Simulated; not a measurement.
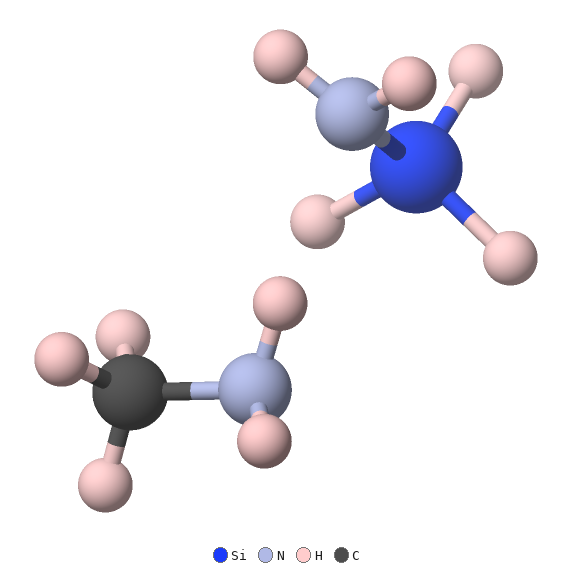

The computed structure is the end point of a PBE0-D4/def2-TZVP optimisation. Properties computed with RKS B3LYP-D4/def2-TZVPP.

Computed properties:

The species is CH10N2Si.
- dispersion correction: −32.0 kJ/mol

Timing: the B3LYP-D4/def2-TZVPP run behind this (14 atoms in its input) took 1.6 s of wall time on 8 threads of Arm Neoverse V1. The host was shared with other jobs. The program was a development build.
